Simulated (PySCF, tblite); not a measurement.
# C₂H₁₂Ge₂O₂Si: geometry, infrared bands and NMR shifts

What infrared bands and NMR shifts should C₂H₁₂Ge₂O₂Si (`CO[CH2][GeH2][GeH2][SiH2]O`) show?

Computed with tblite 0.8.0 and PySCF 2.14.0, with density-fitted response routines of our own, on a single molecule in the gas phase. Atoms count from 0, in the outputs and in this text.

## 1. The molecule as given

19 atoms, charge 0, multiplicity 1; geometry from: force field or distance geometry start.

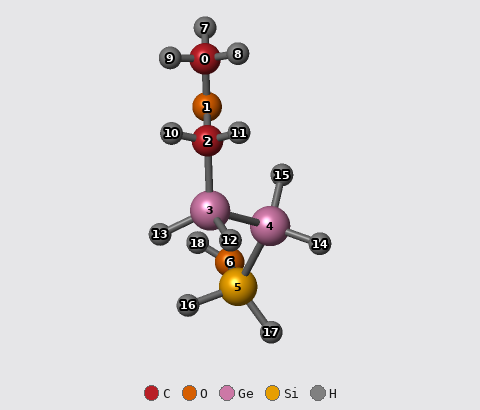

As it starts; carbon red, oxygen orange, germanium pink, silicon amber, hydrogen grey, atoms numbered.

## 2. Geometry optimisation with GFN2-xTB

What the job is given:

```
{"job": {"kind": "relax", "xc": "GFN2-xTB", "basis": "xTB"}, "charge": 0, "multiplicity": 1}
C     -3.388100     0.809300     0.168600
O     -2.009200     0.664300     0.012900
C     -1.811500    -0.626400    -0.435000
Ge     0.024600    -1.091900    -0.737800
Ge     1.471300    -0.369600     1.016300
Si     3.468600     0.282000     0.098900
O      3.746300     1.971300     0.397400
H     -3.677100     1.816500     0.542900
H     -3.783800     0.014000     0.870200
H     -3.837200     0.613400    -0.823200
H     -2.379700    -0.693600    -1.400300
H     -2.275900    -1.373200     0.252000
H      0.079200    -2.667300    -0.706500
H      0.619100    -0.643600    -2.063800
H      1.669000    -1.537300     1.996800
H      0.737300     0.739000     1.808500
H      3.506700     0.122500    -1.367400
H      4.630000    -0.482100     0.631800
H      3.200500     2.462100    -0.269800
```

The run is started by

```console
$ OMP_NUM_THREADS=1 python probes_run.py task.json out
```

This one command runs all jobs of the session in turn.

Output:

```text
step      E/eV     max force
  0    -656.61640    2.563
  1    -656.87809    1.444
  2    -656.97793    0.953
  3    -657.00842    0.527
  4    -657.06746    0.395
  5    -657.08886    0.407
  6    -657.12449    0.473
  7    -657.14757    0.419
  8    -657.17581    0.367
  9    -657.19569    0.351
 10    -657.21011    0.224
 11    -657.21951    0.222
 12    -657.22936    0.308
 13    -657.24086    0.327
 14    -657.25177    0.238
 15    -657.25970    0.193
 16    -657.26526    0.182
 17    -657.26984    0.176
 18    -657.27408    0.176
 19    -657.27797    0.163
 20    -657.28136    0.134
 21    -657.28440    0.126
 22    -657.28738    0.133
 23    -657.28980    0.108
 24    -657.29142    0.082
 25    -657.29272    0.079
 26    -657.29405    0.097
 27    -657.29568    0.120
 28    -657.29768    0.143
 29    -657.29976    0.118
 30    -657.30155    0.114
 31    -657.30313    0.109
 32    -657.30475    0.134
 33    -657.30654    0.122
 34    -657.30836    0.111
 35    -657.30981    0.098
 36    -657.31079    0.083
 37    -657.31159    0.089
 38    -657.31260    0.091
 39    -657.31381    0.113
 40    -657.31516    0.091
 41    -657.31662    0.092
 42    -657.31832    0.096
 43    -657.32032    0.120
 44    -657.32240    0.128
 45    -657.32411    0.098
 46    -657.32541    0.099
 47    -657.32658    0.100
 48    -657.32807    0.109
 49    -657.33008    0.118
 50    -657.33232    0.151
 51    -657.33421    0.120
 52    -657.33544    0.101
 53    -657.33631    0.088
 54    -657.33703    0.055
 55    -657.33757    0.063
 56    -657.33801    0.061
 57    -657.33846    0.043
 58    -657.33896    0.048
 59    -657.33945    0.053
 60    -657.33985    0.046
 61    -657.34019    0.053
 62    -657.34052    0.063
 63    -657.34086    0.051
 64    -657.34117    0.042
 65    -657.34146    0.044
 66    -657.34180    0.061
 67    -657.34221    0.077
 68    -657.34258    0.058
 69    -657.34282    0.037
 70    -657.34298    0.034
 71    -657.34319    0.046
 72    -657.34352    0.063
 73    -657.34391    0.055
 74    -657.34424    0.041
 75    -657.34448    0.037
 76    -657.34474    0.042
 77    -657.34507    0.053
 78    -657.34545    0.051
 79    -657.34583    0.042
 80    -657.34617    0.045
 81    -657.34649    0.058
 82    -657.34677    0.046
 83    -657.34694    0.024
 84    -657.34705    0.022
 85    -657.34717    0.034
 86    -657.34738    0.050
 87    -657.34769    0.058
 88    -657.34796    0.041
 89    -657.34812    0.037
 90    -657.34823    0.030
 91    -657.34837    0.038
 92    -657.34860    0.053
 93    -657.34890    0.048
 94    -657.34919    0.037
 95    -657.34945    0.037
 96    -657.34968    0.036
 97    -657.34988    0.036
 98    -657.35004    0.034
 99    -657.35017    0.033
100    -657.35026    0.025
101    -657.35033    0.024
102    -657.35036    0.014
103    -657.35039    0.010
104    -657.35041    0.012
105    -657.35045    0.017
106    -657.35048    0.017
107    -657.35051    0.016
108    -657.35055    0.017
109    -657.35061    0.031
110    -657.35069    0.041
111    -657.35076    0.034
112    -657.35081    0.017
113    -657.35083    0.012
114    -657.35085    0.016
115    -657.35089    0.020
116    -657.35094    0.024
117    -657.35101    0.022
118    -657.35106    0.022
119    -657.35110    0.018
120    -657.35114    0.014
121    -657.35118    0.017
122    -657.35123    0.016
123    -657.35128    0.018
124    -657.35132    0.018
125    -657.35138    0.019
126    -657.35147    0.025
127    -657.35163    0.031
128    -657.35182    0.034
129    -657.35199    0.032
130    -657.35214    0.032
131    -657.35236    0.050
132    -657.35274    0.067
133    -657.35333    0.073
134    -657.35400    0.053
135    -657.35461    0.048
136    -657.35488    0.053
137    -657.35520    0.058
138    -657.35546    0.054
139    -657.35597    0.045
140    -657.35660    0.050
141    -657.35734    0.074
142    -657.35855    0.087
143    -657.36024    0.126
144    -657.35706    0.427
145    -657.36231    0.104
146    -657.36334    0.105
147    -657.36601    0.229
148    -657.36828    0.240
149    -657.37252    0.117
150    -657.37436    0.203
151    -657.37548    0.366
152    -657.37949    0.112
153    -657.38194    0.153
154    -657.38614    0.145
155    -657.39054    0.241
156    -657.39762    0.157
157    -657.40103    0.201
158    -657.40447    0.156
159    -657.40796    0.147
160    -657.41109    0.169
161    -657.41459    0.148
162    -657.41729    0.151
163    -657.41913    0.156
164    -657.42161    0.115
165    -657.42496    0.142
166    -657.42761    0.130
167    -657.43299    0.169
168    -657.44211    0.232
169    -657.44813    0.160
170    -657.45553    0.222
171    -657.45342    0.271
172    -657.46063    0.220
173    -657.46392    0.119
174    -657.46744    0.113
175    -657.47104    0.144
176    -657.47449    0.131
177    -657.48091    0.112
178    -657.48381    0.114
179    -657.48617    0.098
180    -657.48756    0.113
181    -657.48896    0.159
182    -657.49059    0.139
183    -657.49255    0.124
184    -657.49355    0.088
185    -657.49498    0.072
186    -657.49616    0.068
187    -657.49727    0.102
188    -657.49842    0.092
189    -657.49976    0.112
190    -657.50136    0.102
191    -657.50287    0.083
192    -657.50409    0.067
193    -657.50495    0.069
194    -657.50571    0.067
195    -657.50661    0.071
196    -657.50782    0.088
197    -657.50908    0.104
198    -657.51028    0.087
199    -657.51136    0.062
200    -657.51232    0.049
201    -657.51274    0.035
202    -657.51303    0.039
203    -657.51319    0.037
204    -657.51338    0.034
205    -657.51366    0.040
206    -657.51394    0.047
207    -657.51427    0.047
208    -657.51463    0.050
209    -657.51504    0.043
210    -657.51540    0.039
211    -657.51572    0.033
212    -657.51605    0.039
213    -657.51647    0.044
214    -657.51701    0.046
215    -657.51762    0.047
216    -657.51827    0.047
217    -657.51892    0.056
218    -657.51957    0.062
219    -657.52028    0.063
220    -657.52112    0.079
221    -657.52224    0.088
222    -657.52388    0.095
223    -657.52615    0.112
224    -657.52839    0.126
225    -657.52934    0.147
226    -657.53091    0.097
227    -657.53209    0.086
228    -657.53308    0.048
229    -657.53435    0.077
230    -657.53511    0.062
231    -657.53552    0.038
232    -657.53571    0.032
233    -657.53584    0.035
234    -657.53599    0.027
235    -657.53616    0.043
236    -657.53635    0.039
237    -657.53657    0.047
238    -657.53683    0.050
239    -657.53710    0.043
240    -657.53730    0.021
241    -657.53739    0.021
242    -657.53744    0.015
243    -657.53749    0.017
244    -657.53757    0.024
245    -657.53764    0.025
246    -657.53773    0.026
247    -657.53783    0.020
248    -657.53795    0.026
249    -657.53813    0.035
250    -657.53834    0.037
251    -657.53853    0.036
252    -657.53871    0.035
253    -657.53892    0.039
254    -657.53921    0.044
255    -657.53970    0.052
256    -657.54030    0.055
257    -657.54092    0.065
258    -657.54152    0.070
259    -657.54210    0.072
260    -657.54263    0.072
261    -657.54309    0.060
262    -657.54340    0.071
263    -657.54369    0.044
264    -657.54389    0.034
265    -657.54416    0.025
266    -657.54426    0.025
267    -657.54438    0.020
268    -657.54442    0.016
269    -657.54445    0.010
270    -657.54448    0.011
271    -657.54450    0.009
```

Step by step: (not every step is listed)

| step | energy from step 0 (eV) | largest force (eV/Å) |
| --- | --- | --- |
| 0 | 0.0000 | 2.5628 |
| 1 | -0.2617 | 1.4442 |
| 2 | -0.3615 | 0.9535 |
| 3 | -0.3920 | 0.5275 |
| 4 | -0.4511 | 0.3950 |
| 5 | -0.4725 | 0.4066 |
| 6 | -0.5081 | 0.4731 |
| 7 | -0.5312 | 0.4185 |
| 8 | -0.5594 | 0.3674 |
| 33 | -0.6901 | 0.1223 |
| 58 | -0.7226 | 0.0475 |
| 83 | -0.7305 | 0.0241 |
| 108 | -0.7341 | 0.0171 |
| 133 | -0.7369 | 0.0730 |
| 158 | -0.7881 | 0.1558 |
| 183 | -0.8762 | 0.1241 |
| 208 | -0.8982 | 0.0499 |
| 233 | -0.9194 | 0.0350 |
| 258 | -0.9251 | 0.0696 |
| 266 | -0.9279 | 0.0251 |
| 267 | -0.9280 | 0.0203 |
| 268 | -0.9280 | 0.0162 |
| 269 | -0.9280 | 0.0104 |
| 270 | -0.9281 | 0.0108 |
| 271 | -0.9281 | 0.0087 |

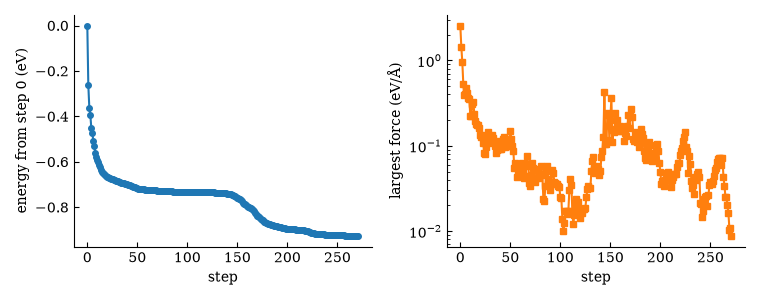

Energy and force, step by step.

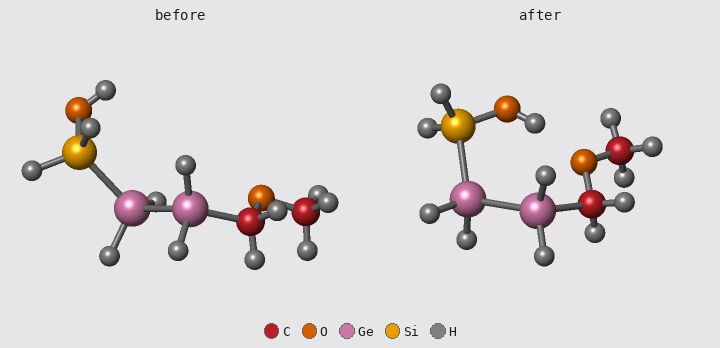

Before and after, at one scale.

Distances of close pairs at the start and the end, largest changes first:

```csv
bond,before (Å),after (Å),change (Å)
Si5–O6,1.738,1.613,-0.125
C2–Ge3,1.918,1.991,+0.073
Ge4–Si5,2.292,2.356,+0.064
Ge3–H12,1.577,1.517,-0.060
O1–C2,1.380,1.421,+0.040
C0–H8,1.132,1.096,-0.036
O6–H18,0.992,0.962,-0.029
Ge4–H15,1.548,1.519,-0.028
```

The final coordinates are the input of the step that follows.

## 3. Harmonic vibrations with GFN2-xTB

What the job is given:

```
{"job": {"kind": "ir", "xc": "GFN2-xTB", "basis": "xTB"}, "charge": 0, "multiplicity": 1}
C     -2.109749     1.598112    -0.060489
O     -1.142950     0.603664    -0.301918
C     -1.668021    -0.714328    -0.228637
Ge    -0.120777    -1.890777    -0.660347
Ge     1.785706    -1.251933     0.654320
Si     2.612621     0.928702     0.317400
O      1.359638     1.922913     0.112278
H     -1.614675     2.564273    -0.144935
H     -2.536269     1.490972     0.943872
H     -2.919949     1.536947    -0.795837
H     -2.494888    -0.828797    -0.939008
H     -2.070790    -0.902097     0.775028
H     -0.634963    -3.313072    -0.546446
H      0.074707    -1.729838    -2.153437
H      2.802959    -2.354976     0.438614
H      1.372212    -1.577774     2.079388
H      3.469455     0.945410    -0.872184
H      3.326681     1.424890     1.491054
H      0.499248     1.556958    -0.116177
```

Output:

```text
mode    cm-1     km/mol
  1     -24.2      0.10
  2      37.6      2.15
  3      54.7      2.18
  4      74.9      0.65
  5     101.3      1.07
  6     123.4      1.01
  7     174.2      2.98
  8     190.5      7.69
  9     220.9      0.91
 10     236.2      7.70
 11     266.1     10.89
 12     321.1     16.94
 13     337.2      4.99
 14     354.0     26.99
 15     425.2     93.25
 16     459.4     58.03
 17     545.6    295.99
 18     588.4      7.47
 19     593.1    574.84
 20     613.7     16.52
 21     652.3     79.04
 22     664.8     93.16
 23     718.3    125.39
 24     786.5    210.65
 25     799.5     93.82
 26     853.3    296.87
 27     886.4    425.89
 28     915.3    229.40
 29     948.1     55.38
 30     963.4     23.21
 31    1084.3     75.36
 32    1134.5      0.53
 33    1154.1      2.64
 34    1187.8     31.42
 35    1263.8     14.31
 36    1412.5      1.97
 37    1465.7      5.57
 38    1476.6      4.74
 39    1490.3      1.96
 40    1828.0    363.69
 41    1850.8    427.38
 42    1905.7    565.80
 43    1922.3    768.27
 44    2211.8    338.76
 45    2262.5    279.08
 46    2861.1     72.60
 47    2894.2     42.47
 48    2916.0     42.15
 49    2937.3     53.38
 50    3020.7     17.42
 51    3475.4    228.33
```

The strongest bands and the atoms that carry them (share of the mass-weighted mode):

```
cm⁻¹  km/mol                                   atoms
 593   574.8                      H14 51 %, H12 29 %
 853   296.9                      H13 47 %, H12 45 %
 886   425.9                      H15 39 %, H14 39 %
1828   363.7  H15 53 %, H14 23 %, H13 12 %, H12 10 %
1851   427.4            H12 53 %, H13 24 %, H15 13 %
1906   565.8                      H14 66 %, H15 29 %
1922   768.3                      H13 61 %, H12 34 %
2212   338.8                                H16 96 %
```

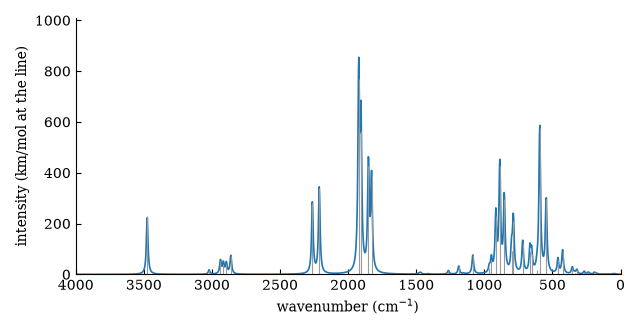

The infrared spectrum from these modes, unscaled. Lines are broadened to a width of 14 cm⁻¹ (Lorentzian).

## 4. Shielding tensors: PBE0/pcSseg-1

Same as in step 3 but for these lines:

```diff
@@ -1,2 +1,2 @@
-{"job": {"kind": "ir", "xc": "GFN2-xTB", "basis": "xTB"}, "charge": 0, "multiplicity": 1}
+{"job": {"kind": "nmr", "xc": "PBE0", "basis": "pcSseg-1"}, "charge": 0, "multiplicity": 1}
 C     -2.109749     1.598112    -0.060489
```

Method: GIAO PBE0/pcSseg-1 NMR shielding, non-relativistic, gas phase.

Output:

```text
coarse grid: 71632 points
cycle   1  E = -4675.8336607658  dE = -7.578e-01  |g| = 1.418e+00  |ddm| = 3.994e+00
cycle   2  E = -4675.5867332136  dE =  2.469e-01  |g| = 1.750e+00  |ddm| = 2.151e+00
cycle   3  E = -4676.0080593784  dE = -4.213e-01  |g| = 2.950e-01  |ddm| = 1.697e+00
cycle   4  E = -4676.0230239412  dE = -1.496e-02  |g| = 8.314e-02  |ddm| = 2.591e-01
cycle   5  E = -4676.0236803439  dE = -6.564e-04  |g| = 1.376e-02  |ddm| = 5.889e-02
cycle   6  E = -4676.0237125676  dE = -3.222e-05  |g| = 4.377e-03  |ddm| = 1.750e-02
cycle   7  E = -4676.0237161554  dE = -3.588e-06  |g| = 1.507e-03  |ddm| = 4.299e-03
final grid: 147304 points
cycle   8  E = -4676.0238467611  dE =  4.256e-07  |g| = 2.277e-03  |ddm| = 3.629e-03
cycle   9  E = -4676.0238454369  dE =  1.324e-06  |g| = 3.612e-03  |ddm| = 4.165e-03
cycle  10  E = -4676.0238476609  dE = -2.224e-06  |g| = 1.385e-04  |ddm| = 2.493e-03
cycle  11  E = -4676.0238476644  dE = -3.486e-09  |g| = 2.088e-05  |ddm| = 1.307e-04
cycle  12  E = -4676.0238476644  dE = -5.002e-11  |g| = 2.314e-06  |ddm| = 1.900e-05
converged SCF energy = -4676.0238476644

GIAO shielding tensors (ppm)
atom      isotropic    diamagn.    paramagn.     s11        s22        s33       span
  0 C      122.034     243.476    -121.442     90.438     90.819    184.846     94.408
  1 O      322.796     403.045     -80.249    289.691    335.552    343.145     53.454
  2 C      119.702     250.124    -130.423     77.818     99.808    181.478    103.660
  3 Ge    1549.123    2755.303   -1206.180   1431.015   1550.002   1666.354    235.339
  4 Ge    1731.350    2758.840   -1027.490   1705.867   1724.910   1763.274     57.407
  5 Si     379.749     878.902    -499.153    334.073    341.817    463.356    129.283
  6 O      328.635     395.367     -66.731    282.039    331.586    372.282     90.243
  7 H       27.839      29.424      -1.584     22.796     26.086     34.635     11.838
  8 H       28.448      29.402      -0.954     24.321     25.899     35.124     10.803
  9 H       28.353      28.521      -0.168     24.292     25.457     35.310     11.018
 10 H       28.021      30.905      -2.884     23.381     27.658     33.024      9.643
 11 H       28.255      31.944      -3.689     23.827     27.678     33.261      9.434
 12 H       27.589      29.287      -1.698     20.533     21.964     40.269     19.736
 13 H       27.689      29.967      -2.279     21.409     22.192     39.465     18.056
 14 H       28.556      29.811      -1.255     21.369     22.733     41.566     20.196
 15 H       28.376      30.603      -2.227     21.521     23.032     40.574     19.053
 16 H       26.164      27.808      -1.645     22.149     24.509     31.832      9.682
 17 H       26.180      27.561      -1.380     22.258     24.466     31.818      9.560
 18 H       28.598      35.671      -7.072     14.792     23.327     47.676     32.884
```

Wall time 1.7 min (1 thread of Arm Neoverse N1, shared host); peak memory 1.1 GiB.

The references, computed at this level on geometries of the same kind, shield at (ppm): 1H TMS 31.72, 13C TMS 186.9, 29Si TMS 349.2, 17O H2O 336.1, 73Ge GeMe4 1331. Their shielding less the atom's gives the shift. The references are single molecules in the gas phase, so shifts against H2O, NH3, PH3, H3PO4 or CFCl3 are not on the usual liquid scales and can be off by tens of ppm. Atoms listed in one row are averaged.

```
     atoms                                environment  σ (ppm)  δ (ppm)
        C2                 sp3 CH2 bonded to Ge and O    119.7     67.2
        C0                  methyl carbon bonded to O    122.0     64.9
  H16, H17      hydrogen on a silicon bonded to Ge, O    26.17     5.55
  H12, H13    hydrogen on a germanium bonded to C, Ge    27.64     4.08
  H10, H11  hydrogen on an sp3 CH2 bonded to Ge and O    28.14     3.58
H7, H8, H9    hydrogen on a methyl carbon bonded to O    28.21     3.50
  H14, H15   hydrogen on a germanium bonded to Ge, Si    28.47     3.25
       H18         hydrogen on an oxygen bonded to Si    28.60     3.12
        O1                               ether oxygen    322.8     13.3
        O6                     oxygen bonded to Si, H    328.6      7.4
       Ge3             germanium bonded to C, Ge, 2 H     1549     -218
       Ge4            germanium bonded to Ge, Si, 2 H     1731     -400
       Si5               silicon bonded to Ge, O, 2 H    379.7    -30.6
```

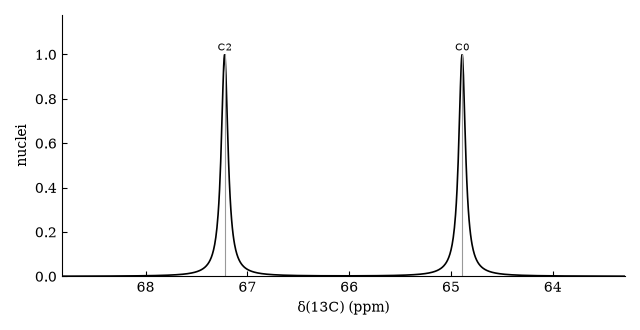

13C lines at the computed shifts, without couplings. Lines are broadened to a width of 0.08 ppm (Lorentzian).

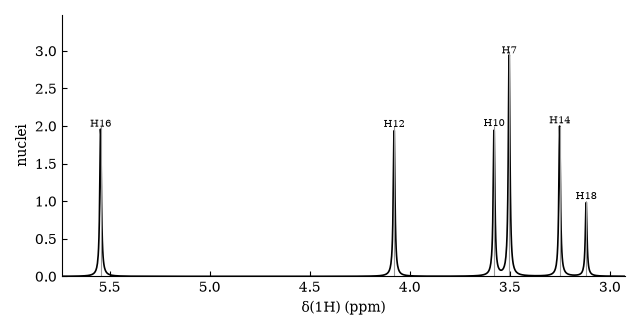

1H lines at the computed shifts, without couplings. Lines are broadened to a width of 0.01 ppm (Lorentzian).

Charges from the same density, by scheme (e):

```
atoms  Mulliken    IAO  Hirshfeld  ESP fit
   C0     -0.02  -0.20      -0.03    -0.31
   O1     -0.58  -0.39      -0.11    -0.08
   C2     -0.20  -0.29      -0.08    -0.26
  Ge3      0.21   0.38       0.23     0.28
  Ge4     -0.34   0.01       0.13    -0.13
  Si5      0.83   0.81       0.33     0.60
   O6     -0.57  -0.80      -0.32    -0.58
```

Mulliken charges:

C0 -0.02; O1 -0.58; C2 -0.20; Ge3 0.21; Ge4 -0.34; Si5 0.83; O6 -0.57; H7 0.13; H8 0.10; H9 0.10; H10 0.13; H11 0.13; H12 0.00; H13 0.00; H14 0.02; H15 0.02; H16 -0.12; H17 -0.11; H18 0.28

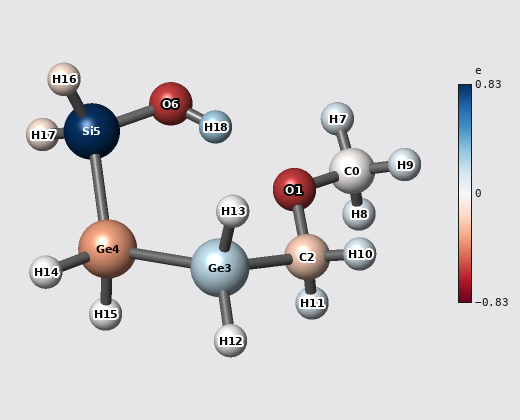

Mulliken charges, as colours on the atoms.

Mayer bond orders: C0–O1 0.90, O1–C2 0.87, C2–Ge3 0.88, Ge3–Ge4 0.93, Ge4–Si5 0.84, Si5–O6 1.06.

## 5. Outcome

| quantity | value |
| --- | --- |
| strongest single infrared mode (GFN2-xTB) | 1922 cm⁻¹, 768 km/mol |
| zero-point energy (GFN2-xTB) | 79.6 kcal/mol |
| 13C shifts against TMS (PBE0/pcSseg-1) | 67.2, 64.9 ppm |
| 1H shifts against TMS (PBE0/pcSseg-1, means over atoms taken as alike) | 5.55, 4.08, 3.58, 3.50, 3.25, 3.12 ppm |
| 17O shifts against H2O (PBE0/pcSseg-1) | 13.3, 7.4 ppm |
| 73Ge shifts against GeMe4 (PBE0/pcSseg-1) | -218, -400 ppm |
| 29Si shifts against TMS (PBE0/pcSseg-1) | -30.6 ppm |

**Reading.** Over 271 steps the energy fell by 0.928 eV; of the close pairs, Si5–O6 changed most, 1.738 to 1.613 Å. The lowest mode is imaginary (24i cm⁻¹), so the xTB geometry is not a minimum. The strongest single mode, at 1922 cm⁻¹, moves mainly H13 and H12. GFN2-xTB is a fitted tight-binding method: band positions and strengths are rough. Its intensities can rank the bands wrongly. At PBE0/pcSseg-1: The widest tensor belongs to Ge3: span 235 ppm, with a paramagnetic part of -1206 ppm. Spin-orbit coupling is left out, which matters for shieldings and couplings at and beside the heavy atoms.
